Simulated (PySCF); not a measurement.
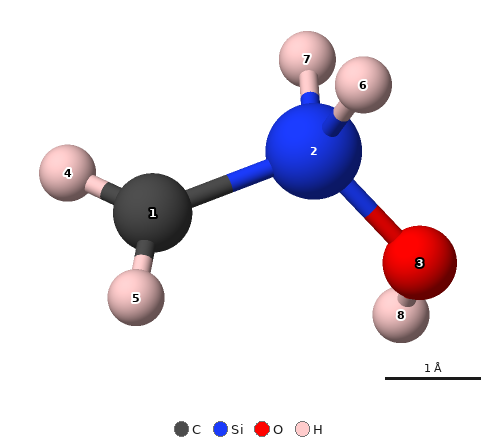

*The input geometry (ball-and-stick view, seen at a tilt; atoms are numbered from 1 in the order of the input).*

Geometry relaxation, with input and output: CH₅OSi (charge +1) (part 1 of 4)

- system: CH₅OSi, charge +1
- method: HF/6-31G*, RHF (PySCF 2.14.0)

The atoms were displaced at random from an optimised geometry. The geometry is that of the parent species in another charge or spin state. Figures and captions count atoms from 1; the log counts them from 0 in places.

## Output
```
#|     Arguments passed to driver run_optimizer():      |#
customengine              <pyscf.geomopt.geometric_solver.PySCFEngine object>
maxiter                   80
----------------------------------------------------------
Custom engine selected.
Bonds will be generated from interatomic distances less than 1.20 times sum of covalent radii
24 internal coordinates being used (instead of 24 Cartesians)
Internal coordinate system (atoms numbered from 1):
Distance 1-2
Distance 1-4
Distance 1-5
Distance 2-3
Distance 2-6
Distance 2-7
Distance 3-8
Angle 2-1-5
Angle 4-1-5
Angle 1-2-3
Angle 1-2-6
Angle 1-2-7
Angle 3-2-6
Angle 3-2-7
Angle 6-2-7
Angle 2-3-8
Out-of-Plane 1-2-4-5
Dihedral 4-1-2-3
Dihedral 4-1-2-6
Dihedral 4-1-2-7
Dihedral 5-1-2-3
Dihedral 5-1-2-6
Dihedral 5-1-2-7
Dihedral 1-2-3-8
Dihedral 6-2-3-8
Dihedral 7-2-3-8
Translation-X 1-8
Translation-Y 1-8
Translation-Z 1-8
Rotation-A 1-8
Rotation-B 1-8
Rotation-C 1-8
<class 'geometric.internal.Distance'> : 7
<class 'geometric.internal.Angle'> : 9
<class 'geometric.internal.OutOfPlane'> : 1
<class 'geometric.internal.Dihedral'> : 9
<class 'geometric.internal.TranslationX'> : 1
<class 'geometric.internal.TranslationY'> : 1
<class 'geometric.internal.TranslationZ'> : 1
<class 'geometric.internal.RotationA'> : 1
<class 'geometric.internal.RotationB'> : 1
<class 'geometric.internal.RotationC'> : 1
> ===== Optimization Info: ====
> Job type: Energy minimization
> Maximum number of optimization cycles: 80
> Initial / maximum trust radius (Angstrom): 0.100 / 0.300
> Convergence Criteria:
> Will converge when all 5 criteria are reached:
>  |Delta-E| < 1.00e-06
>  RMS-Grad  < 3.00e-04
>  Max-Grad  < 4.50e-04
>  RMS-Disp  < 1.20e-03
>  Max-Disp  < 1.80e-03
> === End Optimization Info ===

Geometry optimization cycle 1
Cartesian coordinates (Angstrom)
 Atom        New coordinates             dX        dY        dZ
   C  -0.857191   0.563607  -0.791792    0.000000  0.000000  0.000000
  Si   0.633551  -0.012611   0.128950    0.000000  0.000000  0.000000
   O   0.289439  -0.724445   1.572018    0.000000  0.000000  0.000000
   H  -1.005836   0.417216  -1.847154    0.000000  0.000000  0.000000
   H  -1.702535   0.996957  -0.301197    0.000000  0.000000  0.000000
   H   1.489116   1.114769   0.489862    0.000000  0.000000 -0.000000
   H   1.412378  -0.894557  -0.739751    0.000000  0.000000  0.000000
   H  -0.261916  -1.501432   1.500462    0.000000  0.000000  0.000000

WARN: Mole.unit (angstrom) is changed to Bohr

converged SCF energy = -404.218819639739
--------------- SecondOrderRHF_Scanner gradients ---------------
         x                y                z
0 C     0.0341203841    -0.0055692729     0.0170876641
1 Si    -0.0764430060     0.0277070875    -0.0512230494
2 O     0.0228170535    -0.0024726695     0.0286052271
3 H    -0.0026914470    -0.0046978787     0.0059241803
4 H     0.0076379481    -0.0061065739    -0.0044150825
5 H     0.0098032184    -0.0122520703     0.0091780465
6 H     0.0105882431     0.0016537562     0.0072441632
7 H    -0.0058323941     0.0017376214    -0.0124011493
----------------------------------------------
cycle 1: E = -404.21881964  dE = -404.219  norm(grad) = 0.113734
Step    0 : Gradient = 4.021e-02/9.610e-02 (rms/max) Energy = -404.2188196397
Hessian Eigenvalues: 2.30000e-02 2.30000e-02 2.65383e-02 ... 3.73347e-01 4.33432e-01 5.64710e-01

Geometry optimization cycle 2
Cartesian coordinates (Angstrom)
 Atom        New coordinates             dX        dY        dZ
   C  -0.862283   0.551476  -0.789375   -0.005092 -0.012131  0.002417
  Si   0.721416  -0.062077   0.170113    0.087865 -0.049466  0.041163
   O   0.235200  -0.746027   1.569916   -0.054239 -0.021582 -0.002102
   H  -0.962505   0.499396  -1.866173    0.043331  0.082180 -0.019019
   H  -1.709499   1.013105  -0.294926   -0.006964  0.016148  0.006271
   H   1.416194   1.206039   0.403265   -0.072922  0.091270 -0.086597
   H   1.411590  -0.938636  -0.774098   -0.000788 -0.044079 -0.034347
   H  -0.253107  -1.563772   1.592676    0.008809 -0.062340  0.092214
converged SCF energy = -404.237772389155
--------------- SecondOrderRHF_Scanner gradients ---------------
         x                y                z
0 C     0.0076315498    -0.0050397346     0.0035241305
1 Si    -0.0155292501     0.0113664520    -0.0191901880
2 O     0.0046862382    -0.0060744389     0.0176199319
3 H     0.0000010933    -0.0018350886    -0.0004969298
4 H    -0.0008131673     0.0017498859     0.0005792373
5 H     0.0047190416    -0.0003343581     0.0017281431
6 H     0.0040541165     0.0004749978    -0.0000123972
7 H    -0.0047496220    -0.0003077155    -0.0037519278
----------------------------------------------
cycle 2: E = -404.237772389  dE = -0.0189527  norm(grad) = 0.0359226
Step    1 : Displace = 8.770e-02/1.454e-01 (rms/max) Trust = 1.000e-01 (=) Grad = 1.270e-02/2.718e-02 (rms/max) E (change) = -404.2377723892 (-1.895e-02) Quality = 1.224
Hessian Eigenvalues: 2.12393e-02 2.30048e-02 2.67653e-02 ... 3.75714e-01 4.34936e-01 5.64535e-01

Geometry optimization cycle 3
Cartesian coordinates (Angstrom)
 Atom        New coordinates             dX        dY        dZ
   C  -0.852023   0.559677  -0.800908    0.010259  0.008201 -0.011533
  Si   0.745478  -0.093979   0.178935    0.024062 -0.031902  0.008822
   O   0.207018  -0.733172   1.552153   -0.028183  0.012855 -0.017763
   H  -0.953552   0.571105  -1.878088    0.008953  0.071709 -0.011915
   H  -1.700045   0.999246  -0.292620    0.009455 -0.013859  0.002307
   H   1.347584   1.217761   0.374786   -0.068610  0.011721 -0.028479
   H   1.408421  -0.978230  -0.767969   -0.003169 -0.039594  0.006129
   H  -0.205874  -1.582905   1.645108    0.047233 -0.019132  0.052432
converged SCF energy = -404.240460633248
--------------- SecondOrderRHF_Scanner gradients ---------------
         x                y                z
0 C     0.0012688229     0.0003065645     0.0011134776
1 Si     0.0010412957     0.0001667648    -0.0008201105
2 O     0.0031477170    -0.0016757621     0.0027607551
3 H    -0.0010764112    -0.0014762598     0.0000420605
4 H    -0.0000039838     0.0006861667    -0.0007143332
5 H    -0.0017203580    -0.0008753751    -0.0002077456
6 H     0.0003783334     0.0012624798    -0.0001261605
7 H    -0.0030354159     0.0016054213    -0.0020479434
----------------------------------------------
cycle 3: E = -404.240460633  dE = -0.00268824  norm(grad) = 0.00713404
Step    2 : Displace = 5.186e-02/7.460e-02 (rms/max) Trust = 1.414e-01 (+) Grad = 2.522e-03/4.510e-03 (rms/max) E (change) = -404.2404606332 (-2.688e-03) Quality = 1.202
Hessian Eigenvalues: 1.38939e-02 2.30032e-02 2.67906e-02 ... 3.75716e-01 4.41329e-01 5.65417e-01

Geometry optimization cycle 4
Cartesian coordinates (Angstrom)
 Atom        New coordinates             dX        dY        dZ
   C  -0.858179   0.567940  -0.817753   -0.006156  0.008263 -0.016846
  Si   0.735131  -0.105986   0.178435   -0.010347 -0.012007 -0.000500
   O   0.189123  -0.730017   1.547909   -0.017895  0.003154 -0.004244
   H  -0.933128   0.631800  -1.895208    0.020424  0.060695 -0.017120
   H  -1.712573   0.990691  -0.305932   -0.012528 -0.008555 -0.013312
   H   1.327747   1.215661   0.363878   -0.019837 -0.002099 -0.010908
   H   1.393043  -1.005060  -0.758613   -0.015378 -0.026831  0.009356
   H  -0.144158  -1.605525   1.698681    0.061716 -0.022620  0.053573
converged SCF energy = -404.241285006353
--------------- SecondOrderRHF_Scanner gradients ---------------
         x                y                z
0 C    -0.0021583645     0.0005967585    -0.0011297635
1 Si     0.0032902043    -0.0020832318     0.0034970186
2 O     0.0035020740    -0.0010090630    -0.0014647938
3 H    -0.0007238707    -0.0009017525    -0.0000957850
4 H     0.0004463028     0.0010643738    -0.0002277205
5 H    -0.0016721215     0.0005898229     0.0000576147
6 H     0.0000233905     0.0005389577    -0.0000833407
7 H    -0.0027076149     0.0012041345    -0.0005532297
----------------------------------------------
cycle 4: E = -404.241285006  dE = -0.000824373  norm(grad) = 0.00802349
Step    3 : Displace = 4.263e-02/8.412e-02 (rms/max) Trust = 2.000e-01 (+) Grad = 2.837e-03/5.234e-03 (rms/max) E (change) = -404.2412850064 (-8.244e-04) Quality = 1.550
Hessian Eigenvalues: 4.78106e-03 2.30814e-02 2.74974e-02 ... 3.75977e-01 4.53088e-01 5.65312e-01

Geometry optimization cycle 5
Cartesian coordinates (Angstrom)
 Atom        New coordinates             dX        dY        dZ
   C  -0.865462   0.585739  -0.843514   -0.007283  0.017800 -0.025761
  Si   0.704022  -0.124509   0.173036   -0.031109 -0.018523 -0.005399
   O   0.149054  -0.726706   1.542826   -0.040069  0.003311 -0.005083
   H  -0.878709   0.747707  -1.912881    0.054419  0.115906 -0.017673
   H  -1.749149   0.951156  -0.337139   -0.036576 -0.039535 -0.031208
   H   1.307408   1.196312   0.344607   -0.020339 -0.019349 -0.019271
   H   1.354048  -1.045566  -0.749017   -0.038995 -0.040506  0.009596
   H  -0.024206  -1.624629   1.793480    0.119952 -0.019104  0.094798
converged SCF energy = -404.242319670819
--------------- SecondOrderRHF_Scanner gradients ---------------
         x                y                z
0 C    -0.0046621892     0.0017666325    -0.0042668517
1 Si     0.0034741150    -0.0026905990     0.0058120065
2 O     0.0040398480    -0.0012604306    -0.0040915105
3 H    -0.0001253921    -0.0005225666    -0.0001200215
4 H     0.0007516079     0.0010025283     0.0007939250
5 H    -0.0015022121     0.0007030445     0.0005179610
6 H    -0.0000489012    -0.0000602495     0.0002033969
7 H    -0.0019268764     0.0010616404     0.0011510944
----------------------------------------------
cycle 5: E = -404.242319671  dE = -0.00103466  norm(grad) = 0.0119388
Step    4 : Displace = 8.119e-02/1.528e-01 (rms/max) Trust = 2.828e-01 (+) Grad = 4.221e-03/7.286e-03 (rms/max) E (change) = -404.2423196708 (-1.035e-03) Quality = 1.383
Hessian Eigenvalues: 2.67360e-03 2.31799e-02 2.75309e-02 ... 3.76065e-01 4.51777e-01 5.65274e-01

Geometry optimization cycle 6
Cartesian coordinates (Angstrom)
 Atom        New coordinates             dX        dY        dZ
   C  -0.865902   0.594977  -0.853374   -0.000440  0.009238 -0.009860
  Si   0.676437  -0.136412   0.165972   -0.027584 -0.011903 -0.007064
   O   0.102181  -0.724718   1.533551   -0.046873  0.001988 -0.009275
   H  -0.821084   0.849376  -1.903470    0.057625  0.101669  0.009411
   H  -1.787035   0.889138  -0.368104   -0.037885 -0.062017 -0.030965
   H   1.307722   1.175944   0.325258    0.000314 -0.020369 -0.019349
   H   1.314650  -1.074562  -0.748649   -0.039398 -0.028996  0.000368
   H   0.070036  -1.614240   1.860215    0.094242  0.010390  0.066735
converged SCF energy = -404.243053563901
--------------- SecondOrderRHF_Scanner gradients ---------------
         x                y                z
0 C    -0.0041772355     0.0013176718    -0.0045635412
1 Si     0.0012385580    -0.0023254227     0.0048482088
2 O     0.0041973463    -0.0013218363    -0.0040390943
3 H     0.0003665250    -0.0000836528     0.0000742009
4 H     0.0007775120     0.0007831991     0.0011079814
5 H    -0.0008615119     0.0010124162     0.0007680626
6 H    -0.0000606674    -0.0003525030     0.0002621045
7 H    -0.0014805265     0.0009701278     0.0015420773
----------------------------------------------
cycle 6: E = -404.243053564  dE = -0.000733893  norm(grad) = 0.0108072
Step    5 : Displace = 7.074e-02/1.181e-01 (rms/max) Trust = 3.000e-01 (+) Grad = 3.821e-03/6.325e-03 (rms/max) E (change) = -404.2430535639 (-7.339e-04) Quality = 1.489
Hessian Eigenvalues: 1.75404e-03 2.30656e-02 2.74966e-02 ... 3.75767e-01 4.43100e-01 5.65193e-01

Geometry optimization cycle 7
Cartesian coordinates (Angstrom)
 Atom        New coordinates             dX        dY        dZ
   C  -0.859608   0.600689  -0.851077    0.006294  0.005711  0.002297
  Si   0.653232  -0.143321   0.157936   -0.023206 -0.006910 -0.008036
   O   0.040492  -0.723806   1.516722   -0.061689  0.000912 -0.016829
   H  -0.766738   0.951054  -1.869950    0.054346  0.101678  0.033520
   H  -1.825671   0.798193  -0.406168   -0.038637 -0.090945 -0.038063
   H   1.327435   1.150256   0.305038    0.019713 -0.025688 -0.020220
   H   1.276295  -1.095319  -0.754619   -0.038355 -0.020758 -0.005969
   H   0.151570  -1.578241   1.913515    0.081533  0.035999  0.053301
converged SCF energy = -404.243680108829
--------------- SecondOrderRHF_Scanner gradients ---------------
         x                y                z
0 C    -0.0002972393     0.0000911959    -0.0015963039
1 Si    -0.0020958131    -0.0010286064     0.0011816846
2 O     0.0033436481    -0.0009337518    -0.0019259767
3 H     0.0002859991     0.0002878635     0.0002180538
4 H     0.0003279012     0.0003494192     0.0005117381
5 H    -0.0005250211     0.0009554114     0.0002973920
6 H     0.0000963955    -0.0003066646     0.0003205213
7 H    -0.0011358705     0.0005851329     0.0009928908
----------------------------------------------
cycle 7: E = -404.243680109  dE = -0.000626545  norm(grad) = 0.00548252
Step    6 : Displace = 7.467e-02/1.207e-01 (rms/max) Trust = 3.000e-01 (=) Grad = 1.938e-03/3.970e-03 (rms/max) E (change) = -404.2436801088 (-6.265e-04) Quality = 1.341
Hessian Eigenvalues: 1.44306e-03 2.31537e-02 2.65970e-02 ... 3.75736e-01 4.39287e-01 5.65146e-01

Geometry optimization cycle 8
Cartesian coordinates (Angstrom)
 Atom        New coordinates             dX        dY        dZ
   C  -0.857021   0.601930  -0.844869    0.002587  0.001241  0.006208
  Si   0.648021  -0.140153   0.156078   -0.005211  0.003168 -0.001858
   O  -0.000655  -0.721344   1.502381   -0.041147  0.002462 -0.014341
   H  -0.749254   0.994617  -1.846843    0.017484  0.043563  0.023107
   H  -1.845633   0.738802  -0.427690   -0.019962 -0.059391 -0.021523
   H   1.358881   1.132621   0.302662    0.031446 -0.017635 -0.002375
   H   1.256939  -1.098865  -0.760060   -0.019356 -0.003545 -0.005441
   H   0.185728  -1.548105   1.929738    0.034159  0.030136  0.016223
converged SCF energy = -404.243921005217
--------------- SecondOrderRHF_Scanner gradients ---------------
         x                y                z
0 C     0.0018372709    -0.0011280955     0.0010809563
1 Si    -0.0031843532    -0.0001850041    -0.0010007787
2 O     0.0018631741    -0.0001176106    -0.0005038944
3 H     0.0002221606     0.0003779593     0.0002097270
4 H     0.0000002609     0.0002897140    -0.0001159704
5 H    -0.0002901391     0.0007055206    -0.0001639297
6 H     0.0002428133    -0.0000881769     0.0003567148
7 H    -0.0006911875     0.0001456934     0.0001371751
----------------------------------------------
cycle 8: E = -404.243921005  dE = -0.000240896  norm(grad) = 0.00473137
Step    7 : Displace = 4.055e-02/6.347e-02 (rms/max) Trust = 3.000e-01 (=) Grad = 1.673e-03/3.343e-03 (rms/max) E (change) = -404.2439210052 (-2.409e-04) Quality = 1.388
Hessian Eigenvalues: 1.06623e-03 2.31681e-02 2.41047e-02 ... 3.75734e-01 4.36437e-01 5.65070e-01

Geometry optimization cycle 9
Cartesian coordinates (Angstrom)
 Atom        New coordinates             dX        dY        dZ
   C  -0.856155   0.604778  -0.843348    0.000866  0.002848  0.001521
  Si   0.649188  -0.135319   0.156819    0.001167  0.004834  0.000741
   O  -0.038916  -0.722562   1.485410   -0.038260 -0.001219 -0.016971
   H  -0.748116   1.031646  -1.831315    0.001138  0.037028  0.015528
   H  -1.860766   0.678638  -0.449382   -0.015132 -0.060164 -0.021691
   H   1.396853   1.112484   0.313080    0.037971 -0.020137  0.010418
   H   1.240809  -1.097737  -0.768097   -0.016130  0.001128 -0.008037
   H   0.214109  -1.512423   1.948230    0.028380  0.035681  0.018492
converged SCF energy = -404.244077816592
--------------- SecondOrderRHF_Scanner gradients ---------------
         x                y                z
0 C     0.0026294686    -0.0012588354     0.0022707559
1 Si    -0.0024163647     0.0001989589    -0.0015352093
2 O     0.0001369734     0.0004217431     0.0007591601
3 H    -0.0002656674     0.0003370710     0.0000614313
4 H    -0.0001518034     0.0002106113    -0.0006921648
5 H    -0.0002047515     0.0002788989    -0.0005475444
6 H     0.0003357226     0.0000442347     0.0002695925
7 H    -0.0000635776    -0.0002326825    -0.0005860214
----------------------------------------------
cycle 9: E = -404.244077817  dE = -0.000156811  norm(grad) = 0.00494027
Step    8 : Displace = 3.928e-02/6.085e-02 (rms/max) Trust = 3.000e-01 (=) Grad = 1.747e-03/3.695e-03 (rms/max) E (change) = -404.2440778166 (-1.568e-04) Quality = 1.450
Hessian Eigenvalues: 6.47715e-04 2.06253e-02 2.52818e-02 ... 3.76008e-01 4.37029e-01 5.64912e-01

Geometry optimization cycle 10
Cartesian coordinates (Angstrom)
 Atom        New coordinates             dX        dY        dZ
   C  -0.858989   0.606607  -0.844252   -0.002834  0.001829 -0.000905
  Si   0.653388  -0.133009   0.154700    0.004200  0.002310 -0.002119
   O  -0.082884  -0.734988   1.454638   -0.043968 -0.012426 -0.030772
   H  -0.745344   1.086179  -1.806998    0.002772  0.054534  0.024317
   H  -1.878463   0.593629  -0.482988   -0.017697 -0.085009 -0.033607
   H   1.441494   1.083210   0.336142    0.044642 -0.029274  0.023062
   H   1.221642  -1.093128  -0.788628   -0.019166  0.004610 -0.020531
   H   0.246160  -1.448996   1.988784    0.032052  0.063427  0.040554
converged SCF energy = -404.244214375794
--------------- SecondOrderRHF_Scanner gradients ---------------
         x                y                z
0 C     0.0011463732    -0.0009464442     0.0022012559
1 Si     0.0001936412     0.0006027158    -0.0009979891
2 O    -0.0018042245     0.0007773044     0.0010523740
3 H     0.0000150298     0.0001463584    -0.0000110266
4 H    -0.0003169550     0.0001246828    -0.0007310061
5 H    -0.0001502201    -0.0001517112    -0.0007457186
6 H     0.0002153030    -0.0000349791     0.0002565784
7 H     0.0007010524    -0.0005179270    -0.0010244679
----------------------------------------------
cycle 10: E = -404.244214376  dE = -0.000136559  norm(grad) = 0.00407623
Step    9 : Displace = 5.689e-02/8.369e-02 (rms/max) Trust = 3.000e-01 (=) Grad = 1.441e-03/2.656e-03 (rms/max) E (change) = -404.2442143758 (-1.366e-04) Quality = 1.369
Hessian Eigenvalues: 4.07104e-04 1.95364e-02 2.60852e-02 ... 3.76063e-01 4.37590e-01 5.64971e-01

Geometry optimization cycle 11
Cartesian coordinates (Angstrom)
 Atom        New coordinates             dX        dY        dZ
   C  -0.859147   0.605827  -0.849323   -0.000158 -0.000779 -0.005070
  Si   0.659134  -0.137867   0.149063    0.005746 -0.004857 -0.005637
   O  -0.114803  -0.761008   1.419189   -0.031920 -0.026020 -0.035450
   H  -0.752600   1.150633  -1.777348   -0.007256  0.064454  0.029650
   H  -1.884865   0.499316  -0.523338   -0.006403 -0.094313 -0.040350
   H   1.474287   1.052852   0.366008    0.032792 -0.030358  0.029865
   H   1.211795  -1.083113  -0.819600   -0.009847  0.010015 -0.030972
   H   0.263206  -1.367137   2.046748    0.017046  0.081858  0.057963
converged SCF energy = -404.244322012878
```

The PySCF run behind this (8 atoms in its input) took 61 s of wall time on one thread of Arm Neoverse V2. The host was shared with other jobs.
